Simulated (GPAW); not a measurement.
## Ballistic transport through a Sn chain with one Pt atom in line, from relaxation to T(E)

Aim: the conductance of a Sn chain with one Pt atom in line after relaxation, and whether geometry, basis or functional moves it most.

Method: GPAW LCAO, PAW setups; relaxation of the junction within the symmetry of its start, lead ends held, in the first sound run; inputs show where later runs differ, in GPAW 26.7.0.

### Step 1. Starting point

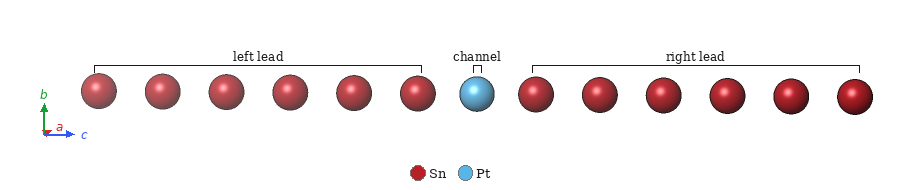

Start, viewed from the side, with the c axis across the page; tin red, platinum blue.

The cell holds 13 atoms: 12 Sn and 1 Pt. Its edges and angles: a = 9.000 Å, b = 9.000 Å, c = 35.342 Å, α = 90.0°, β = 90.0°, γ = 90.0°. Regions: left lead, 6 atoms (6 Sn); channel, 1 atom (1 Pt); right lead, 6 atoms (6 Sn). Vacuum lies along a and b. The structure is stacked along c, and the current runs across the ab planes.

### Step 2. Relaxing the atoms

Transmission follows bond lengths closely, so the atoms between the held lead ends are relaxed first, within whatever symmetry the start has.

run.py reads:

```python
import json
from ase import Atoms
from ase.constraints import FixAtoms
from ase.optimize import BFGS
from gpaw import GPAW, FermiDirac

device = Atoms(
    ['Sn', 'Sn', 'Sn', 'Sn', 'Sn', 'Sn', 'Pt', 'Sn', 'Sn', 'Sn', 'Sn', 'Sn', 'Sn'],
    positions=[
        [4.50000, 4.50000, 1.37500],
        [4.50000, 4.50000, 4.12500],
        [4.50000, 4.50000, 6.87500],
        [4.50000, 4.50000, 9.62500],
        [4.50000, 4.50000, 12.37500],
        [4.50000, 4.50000, 15.12500],
        [4.50000, 4.50000, 17.67120],
        [4.50000, 4.50000, 20.21740],
        [4.50000, 4.50000, 22.96740],
        [4.50000, 4.50000, 25.71740],
        [4.50000, 4.50000, 28.46740],
        [4.50000, 4.50000, 31.21740],
        [4.50000, 4.50000, 33.96740]],
    cell=[[9.0, 0.0, 0.0], [0.0, 9.0, 0.0], [0.0, 0.0, 35.3424]],
    pbc=True)

device.set_constraint(FixAtoms([0, 1, 2, 3, 4, 8, 9, 10, 11, 12]))
device.calc = GPAW(mode='lcao', basis='dzp', xc='PBE', h=0.18,
                   kpts={'size': (1, 1, 2), 'gamma': True},
                   symmetry={'tolerance': 1e-3, 'extra_ids': [1, 1, 1, 1, 1, 0, 0, 0, 1, 1, 1, 1, 1]},
                   occupations=FermiDirac(0.1), maxiter=250,
                   mixer=dict(beta=0.1, nmaxold=8, weight=100.0),
                   convergence=dict(density=0.0001), txt='relax.txt')
path = []
opt = BFGS(device, maxstep=0.15)
opt.attach(lambda: path.append((device.get_potential_energy(), device.positions.tolist(), device.get_forces().tolist())))
relaxed = bool(opt.run(fmax=0.05, steps=50))
json.dump(dict(relaxed=relaxed, path=path, positions=device.positions.tolist(), moments=device.get_magnetic_moments().tolist(),
               forces=device.get_forces(apply_constraint=False).tolist()), open('result.json', 'w'))
```

Command:

```console
$ OMP_NUM_THREADS=1 OPENBLAS_NUM_THREADS=1 python run.py
```

What it wrote:

```text
Step          Energy          fmax
BFGS:    0      -31.632656        0.356779
BFGS:    1      -31.635886        0.337205
BFGS:    2      -31.563258        1.162810
BFGS:    3      -31.641063        0.020864
```

Run time: 3 min. Hardware: 1 thread of Arm Neoverse V1, shared host; peak memory 1.6 GiB.

Relaxation path:

```
step  energy less that of the first step (eV)  largest force (eV/Å)
   1                                   0.0000                0.3568
   2                                  -0.0040                0.3372
   3                                   0.0570                1.1628
   4                                  -0.0119                0.0209
```

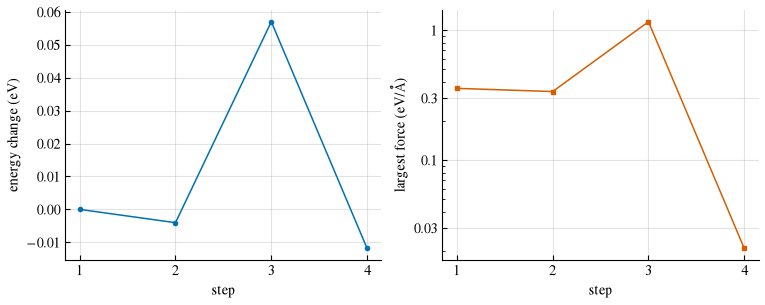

Energy and largest force along the relaxation.

The atoms that moved most (Å):

```
atom     dx     dy      dz  length
 Sn8  0.000  0.000  -0.025   0.025
 Sn6  0.000  0.000   0.025   0.025
```

Final coordinates:

```cif
data_structure
_symmetry_space_group_name_H-M 'P 1'
_symmetry_Int_Tables_number 1
_cell_length_a 9.0000
_cell_length_b 9.0000
_cell_length_c 35.3424
_cell_angle_alpha 90.000
_cell_angle_beta 90.000
_cell_angle_gamma 90.000
_cell_volume 2862.73
loop_
_atom_site_label
_atom_site_type_symbol
_atom_site_fract_x
_atom_site_fract_y
_atom_site_fract_z
_atom_site_occupancy
Sn1 Sn 0.50000 0.50000 0.03891 1
Sn2 Sn 0.50000 0.50000 0.11672 1
Sn3 Sn 0.50000 0.50000 0.19453 1
Sn4 Sn 0.50000 0.50000 0.27234 1
Sn5 Sn 0.50000 0.50000 0.35015 1
Sn6 Sn 0.50000 0.50000 0.42866 1
Pt7 Pt 0.50000 0.50000 0.50000 1
Sn8 Sn 0.50000 0.50000 0.57134 1
Sn9 Sn 0.50000 0.50000 0.64985 1
Sn10 Sn 0.50000 0.50000 0.72766 1
Sn11 Sn 0.50000 0.50000 0.80547 1
Sn12 Sn 0.50000 0.50000 0.88328 1
Sn13 Sn 0.50000 0.50000 0.96109 1
```

The relaxation lowered the energy of the cell by 0.0119 eV (energies extrapolated to zero smearing; the optimiser's log prints free energies). The largest force left on a free atom is 0.021 eV/Å.

### Step 3. Double-zeta polarised basis

The script solves lead and junction separately, takes H and S in the orbital basis, and joins semi-infinite leads through their self-energies; the dzp basis is the working standard.

This step: GPAW LCAO, PAW setups; Landauer transmission from Green's functions with principal layers (ASE), zero bias (GPAW 26.7.0).

run.py reads:

```python
import json
import numpy as np
from ase import Atoms
from ase.transport.calculators import TransportCalculator
from gpaw import GPAW, FermiDirac
from gpaw.lcao.tools import get_lcao_hamiltonian
from scipy.linalg import eigh

# The junction with lead layers at both ends, along the third cell vector
device = Atoms(
    ['Sn', 'Sn', 'Sn', 'Sn', 'Sn', 'Sn', 'Pt', 'Sn', 'Sn', 'Sn', 'Sn', 'Sn', 'Sn'],
    positions=[
        [4.50000, 4.50000, 1.37500],
        [4.50000, 4.50000, 4.12500],
        [4.50000, 4.50000, 6.87500],
        [4.50000, 4.50000, 9.62500],
        [4.50000, 4.50000, 12.37500],
        [4.50000, 4.50000, 15.14983],
        [4.50000, 4.50000, 17.67120],
        [4.50000, 4.50000, 20.19257],
        [4.50000, 4.50000, 22.96740],
        [4.50000, 4.50000, 25.71740],
        [4.50000, 4.50000, 28.46740],
        [4.50000, 4.50000, 31.21740],
        [4.50000, 4.50000, 33.96740]],
    cell=[[9.0, 0.0, 0.0], [0.0, 9.0, 0.0], [0.0, 0.0, 35.3424]],
    pbc=True)

# One principal layer of the lead: the first 3 atoms of the device
lead = Atoms(
    ['Sn', 'Sn', 'Sn'],
    positions=[
        [4.50000, 4.50000, 1.37500],
        [4.50000, 4.50000, 4.12500],
        [4.50000, 4.50000, 6.87500]],
    cell=[[9.0, 0.0, 0.0], [0.0, 9.0, 0.0], [0.0, 0.0, 8.25]],
    pbc=True)

settings = dict(mode='lcao', basis='dzp', xc='PBE', h=0.2,
                occupations=FermiDirac(0.1), maxiter=250,
                mixer=dict(beta=0.1, nmaxold=8, weight=100.0),
                convergence=dict(density=0.0001))
energies = np.arange(-2, 2 + 1e-9, 0.025)
eta = 0.0001
n1, n2 = 1, 1
# k and -k transmit alike, so half of the mesh across the current serves
mesh = [(i, j) for i in range(n1) for j in range(n2) if (i, j) <= (-i % n1, -j % n2)]
weights = np.array([1 if (i, j) == (-i % n1, -j % n2) else 2 for i, j in mesh]) / (n1 * n2)

# [... helper functions left out ...]
fermi_lead = ground_state(lead, (1, 1, 14), 'lead.txt')
fermi_device = ground_state(device, (1, 1, 2), 'device.txt')
# [... loop over the mesh left out, but for ...]
        # Shift the lead onto the potential of the device's first layer
        shift = ((H[:, 0, 0] - H0[:, 0, 0]) / S0[0, 0]).real.mean()
# [...]
kT = 8.617333e-5 * 300
bias = [0.1, 0.2, 0.5, 1.0, 1.5, 2.0]
# [... integrals and printing left out ...]
```

What it wrote:

```text
basis functions: device 303, principal layer 69
Fermi level: lead -2.9469 eV, device -2.9919 eV; lead shifted by 0.0198 eV
largest coupling past the next layer 3.84e-07 eV, largest misfit of the first layer 0.024 eV
  E-E_F (eV)   T (one spin)  [channel counts left out]
    -2.000    9.9158e-01
    -1.975    9.9074e-01
    -1.950    9.8996e-01
    -1.925    9.8923e-01
    -1.900    9.8857e-01
    -1.875    9.8798e-01
    -1.850    9.8746e-01
    -1.825    9.8702e-01
    -1.800    9.8666e-01
    -1.775    9.8638e-01
    -1.750    9.8619e-01
    -1.725    9.8608e-01
    -1.700    9.8606e-01
    -1.675    9.8613e-01
    -1.650    9.8628e-01
    -1.625    9.8653e-01
[...]
1.825    2.3136e+00
     1.850    2.3124e+00
     1.875    2.3109e+00
     1.900    2.3090e+00
     1.925    2.3067e+00
     1.950    2.3039e+00
     1.975    2.3007e+00
     2.000    2.2970e+00
conductance at 300 K: 2.2535 G0 a cell; thermopower -1.823 uV/K
current from the zero-bias T(E) at 0.1 V: 17.443 uA
current from the zero-bias T(E) at 0.2 V: 34.784 uA
current from the zero-bias T(E) at 0.5 V: 85.251 uA
current from the zero-bias T(E) at 1.0 V: 159.92 uA
current from the zero-bias T(E) at 1.5 V: 216.84 uA
current from the zero-bias T(E) at 2.0 V: 273.49 uA
```

It took 76 s on 1 thread; peak memory 1.2 GiB.

This step gave:

* conductance: 2.253 G₀
* thermopower: -1.823 μV/K
* largest coupling past the next principal layer: 3.84e-7 eV
* largest misfit of the first principal layer: 0.02411 eV
* shift that aligns the lead: 0.01980 eV
* basis functions of the junction: 303
* basis functions of a principal layer: 69
* transmission at the Fermi level (one spin): 2.260

One spin. Table of transmission, zone mean by energy, zero at the Fermi level:

```
energy (eV)  transmission, zone mean
    -2.0000                    0.992
    -1.7500                    0.986
    -1.5000                    0.989
    -1.2500                    0.998
    -1.0000                    0.947
    -0.7500                    0.131
    -0.5000                     1.18
    -0.2500                     1.92
     0.0000                     2.26
     0.2500                     2.28
     0.5000                     2.28
     0.7500                     2.33
     1.0000                     2.35
     1.2500                     2.33
     1.5000                     2.32
     1.7500                     2.32
     2.0000                     2.30
```

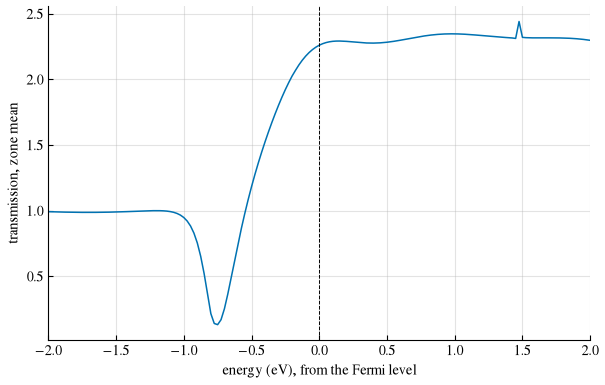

Transmission, zone mean against energy.

Not self-consistent under bias; the bias window is split evenly. The current through one cell, from the zero-bias transmission by bias:

```
bias (V)  current through one cell, from the zero-bias transmission (μA)
   0.100                                                            17.4
   0.200                                                            34.8
   0.500                                                            85.3
   1.000                                                             160
   1.500                                                             217
   2.000                                                             273
```

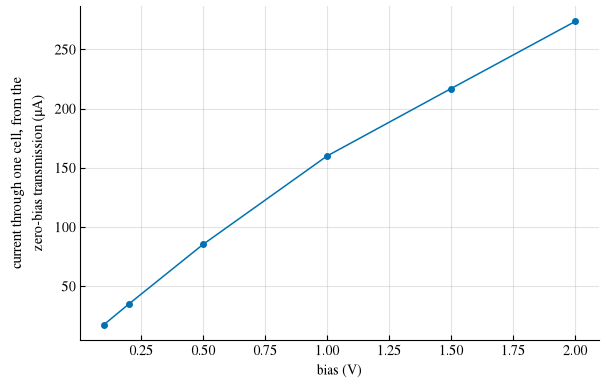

Current through one cell, from the zero-bias transmission against bias.

Table of transmission of the three most open eigenchannels by energy, zero at the Fermi level:

```
energy (eV)  channel 1  channel 2  channel 3
     -2.000      0.992          0          0
     -1.800      0.987          0          0
     -1.600      0.987          0          0
     -1.400      0.993          0          0
     -1.200      0.999          0          0
     -1.000      0.947          0          0
     -0.800      0.214     1.2e-8     1.2e-8
     -0.600      0.299      0.222      0.222
     -0.400      0.591      0.466      0.466
     -0.200      0.694      0.666      0.666
      0.000      0.760      0.760      0.740
      0.200      0.763      0.763      0.762
      0.400      0.774      0.751      0.751
      0.600      0.780      0.759      0.759
      0.800      0.783      0.775      0.775
      1.000      0.783      0.781      0.781
      1.200      0.783      0.775      0.775
      1.400      0.781      0.768      0.768
      1.600      0.783      0.766      0.766
      1.800      0.782      0.766      0.766
      2.000      0.782      0.758      0.758
```

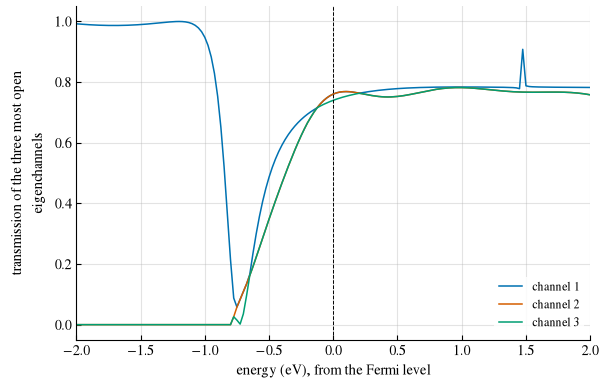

Transmission of the three most open eigenchannels against energy.

Couplings past the next layer reach 3.8e-7 eV, small enough to drop; the matrix elements of the cell's first layer differ from the bulk lead's by up to 0.024 eV. That layer keeps its own values in the calculation, and only beyond it is the lead taken as perfect. The Fermi levels of lead and junction count from different zeros of potential, one for each periodic cell; with both set to zero, the small remaining shift is what aligns them. Without spin-orbit coupling, which is large for these atoms, channel counts and T are those of the scalar-relativistic bands. By hand: G = 2.253 × 77.48 μS = 175 μS, a resistance of 5.73 kΩ; at 0.1 V a linear junction would pass 17.5 μA, and the integral over the bias window gives 17.4 μA. Mott's formula, S = -(π²/3)(k_B²T/e) d ln T/dE, has the prefactor 7.33 μV/K·eV at 300 K; T = 2.245 at -0.025 eV and 2.271 at 0.025 eV give a slope of 0.234 per eV and S = -1.72 μV/K, beside -1.82 μV/K from the thermal integral, which interpolates the same grid.

### Step 4. Single-zeta polarised basis

One radial function a shell plus polarisation makes the matrices smaller; the question is what that costs.

Changes to run.py since step 3:

```diff
@@ -38,3 +38,3 @@
 
-settings = dict(mode='lcao', basis='dzp', xc='PBE', h=0.2,
+settings = dict(mode='lcao', basis='szp(dzp)', xc='PBE', h=0.2,
                 occupations=FermiDirac(0.1), maxiter=250,
```

What it wrote:

```text
basis functions: device 183, principal layer 42
Fermi level: lead -3.2113 eV, device -3.2168 eV; lead shifted by 0.0119 eV
largest coupling past the next layer 3.63e-07 eV, largest misfit of the first layer 0.022 eV
  E-E_F (eV)   T (one spin)  [channel counts left out]
    -2.000    9.9599e-01
    -1.975    9.9505e-01
    -1.950    9.9409e-01
    -1.925    9.9312e-01
    -1.900    9.9217e-01
    -1.875    9.9123e-01
    -1.850    9.9033e-01
    -1.825    9.8947e-01
    -1.800    9.8867e-01
    -1.775    9.8792e-01
    -1.750    9.8725e-01
    -1.725    9.8664e-01
    -1.700    9.8611e-01
    -1.675    9.8566e-01
    -1.650    9.8529e-01
    -1.625    9.8501e-01
[...]
1.825    2.2669e+00
     1.850    2.2642e+00
     1.875    2.2612e+00
     1.900    2.2579e+00
     1.925    2.2542e+00
     1.950    2.2502e+00
     1.975    2.2457e+00
     2.000    2.2408e+00
conductance at 300 K: 2.2786 G0 a cell; thermopower -1.83 uV/K
current from the zero-bias T(E) at 0.1 V: 17.638 uA
current from the zero-bias T(E) at 0.2 V: 35.175 uA
current from the zero-bias T(E) at 0.5 V: 86.229 uA
current from the zero-bias T(E) at 1.0 V: 161.22 uA
current from the zero-bias T(E) at 1.5 V: 218.07 uA
current from the zero-bias T(E) at 2.0 V: 279.54 uA
```

Elapsed: 53 s, on 1 thread; peak memory 1.2 GiB.

Numbers from this step:

```yaml
conductance: 2.279 G₀
thermopower: -1.830 μV/K
largest_coupling_past_the_next_principal_layer: 3.63e-7 eV
largest_misfit_of_the_first_principal_layer: 0.02200 eV
shift_that_aligns_the_lead: 0.01192 eV
basis_functions_of_the_junction: 183
basis_functions_of_a_principal_layer: 42
transmission_at_the_fermi_level_one_spin: 2.285
```

One spin. The transmission, zone mean by energy, zero at the Fermi level:

```
energy (eV)  transmission, zone mean
    -2.0000                    0.996
    -1.7500                    0.987
    -1.5000                    0.985
    -1.2500                    0.993
    -1.0000                    0.994
    -0.7500                    0.480
    -0.5000                     1.12
    -0.2500                     1.94
     0.0000                     2.28
     0.2500                     2.32
     0.5000                     2.31
     0.7500                     2.34
     0.9000                     2.35
     1.0000                     2.34
     1.2500                     2.32
     1.5000                     2.29
     1.7500                     2.27
     2.0000                     2.24
```

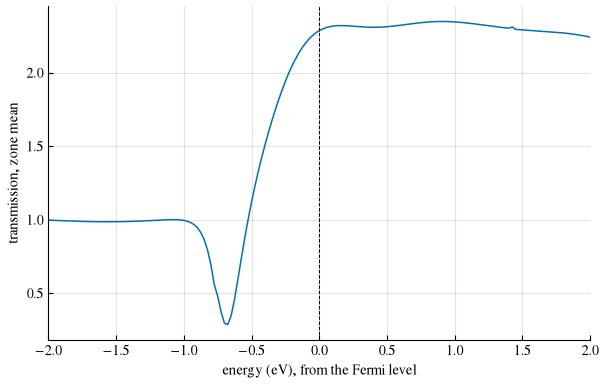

Transmission, zone mean, plotted against energy.

Not self-consistent under bias; the bias window is split evenly. The current through one cell, from the zero-bias transmission by bias:

```
bias (V)  current through one cell, from the zero-bias transmission (μA)
   0.100                                                            17.6
   0.200                                                            35.2
   0.500                                                            86.2
   1.000                                                             161
   1.500                                                             218
   2.000                                                             280
```

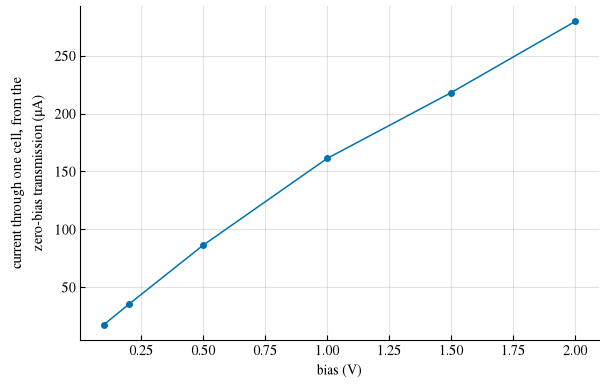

Current through one cell, from the zero-bias transmission against bias.

Transmission of the three most open eigenchannels against energy, zero at the Fermi level:

```
energy (eV)  channel 1  channel 2  channel 3
    -2.0000      0.996          0          0
    -1.7500      0.987          0          0
    -1.5000      0.985          0          0
    -1.2500      0.993          0          0
    -1.0000      0.994          0          0
    -0.7500      0.390     0.0448     0.0448
    -0.5000      0.395      0.361      0.361
    -0.2500      0.652      0.644      0.644
     0.0000      0.780      0.780      0.724
     0.2500      0.782      0.782      0.752
     0.5000      0.774      0.774      0.764
     0.7500      0.785      0.785      0.769
     1.0000      0.787      0.787      0.771
     1.2500      0.773      0.773      0.772
     1.5000      0.771      0.760      0.760
     1.7500      0.771      0.751      0.751
     2.0000      0.771      0.735      0.735
```

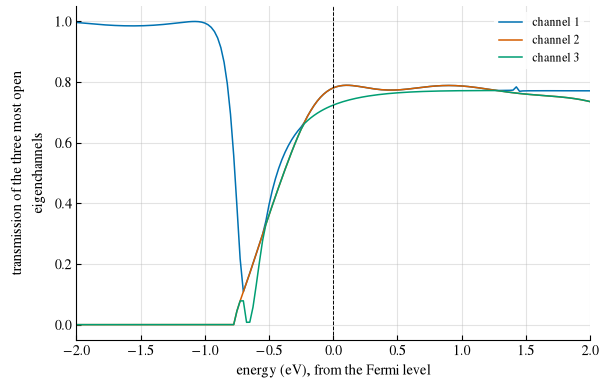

Transmission of the three most open eigenchannels, plotted against energy.

The conductance, 2.28 G₀, lies 1.1 % above that of the dzp run.

### Step 5. Minimal basis

The minimal basis is the cheapest rung: no second zeta and no polarisation.

Changes to run.py since step 4:

```diff
@@ -38,3 +38,3 @@
 
-settings = dict(mode='lcao', basis='szp(dzp)', xc='PBE', h=0.2,
+settings = dict(mode='lcao', basis='sz(dzp)', xc='PBE', h=0.2,
                 occupations=FermiDirac(0.1), maxiter=250,
```

What it wrote:

```text
basis functions: device 120, principal layer 27
Fermi level: lead -3.0929 eV, device -3.1068 eV; lead shifted by 0.0301 eV
largest coupling past the next layer 4.07e-07 eV, largest misfit of the first layer 0.038 eV
  E-E_F (eV)   T (one spin)  [channel counts left out]
    -2.000    9.6435e-01
    -1.975    9.6289e-01
    -1.950    9.6154e-01
[...]
1.975    2.2905e+00
     2.000    2.2827e+00
conductance at 300 K: 2.3982 G0 a cell; thermopower -1.611 uV/K
current from the zero-bias T(E) at 0.1 V: 18.567 uA
current from the zero-bias T(E) at 0.2 V: 37.052 uA
current from the zero-bias T(E) at 0.5 V: 91.234 uA
current from the zero-bias T(E) at 1.0 V: 173.5 uA
current from the zero-bias T(E) at 1.5 V: 238.01 uA
current from the zero-bias T(E) at 2.0 V: 301.77 uA
```

Run time: 39 s. Hardware: 1 thread; peak memory 1.1 GiB.

Numbers from this step:

| Quantity | Value |
| --- | --- |
| conductance | 2.398 G₀ |
| thermopower | -1.611 μV/K |
| largest coupling past the next principal layer | 4.07e-7 eV |
| largest misfit of the first principal layer | 0.03837 eV |
| shift that aligns the lead | 0.03008 eV |
| basis functions of the junction | 120 |
| basis functions of a principal layer | 27 |
| transmission at the Fermi level (one spin) | 2.403 |

One spin. Transmission, zone mean against energy, zero at the Fermi level:

```
energy (eV)  transmission, zone mean
     -2.000                    0.964
     -1.800                    0.956
     -1.600                    0.955
     -1.400                    0.963
     -1.200                    0.981
     -1.000                    0.998
     -0.800                    0.650
     -0.600                    0.992
     -0.400                     1.77
     -0.200                     2.20
      0.000                     2.40
      0.200                     2.44
      0.400                     2.44
      0.600                     2.46
      0.800                     2.49
      0.925                     2.49
      1.000                     2.49
      1.200                     2.46
      1.400                     2.41
      1.600                     2.36
      1.800                     2.33
      2.000                     2.28
```

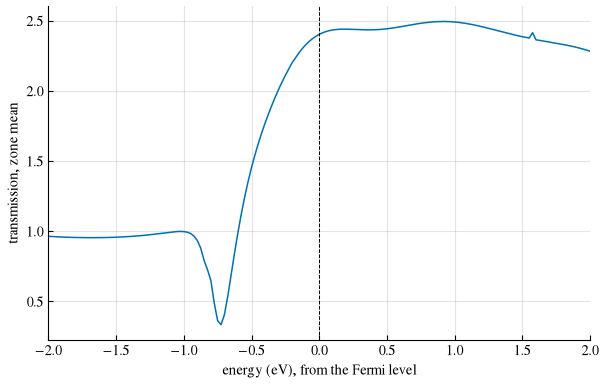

Transmission, zone mean against energy.

The conductance, 2.40 G₀, lies 6.4 % above that of the dzp run.

[end of part 1 of 2]

[Logs are printed without paths, hosts, clocks, repeated set-up lines and the standing remarks that a program may print on its own settings, such as how far it seeks lower states.]

[Hosts, paths, dates, database ids (printed as entryN), source tags and the programs' standing remarks are cut or masked in the printed files.]
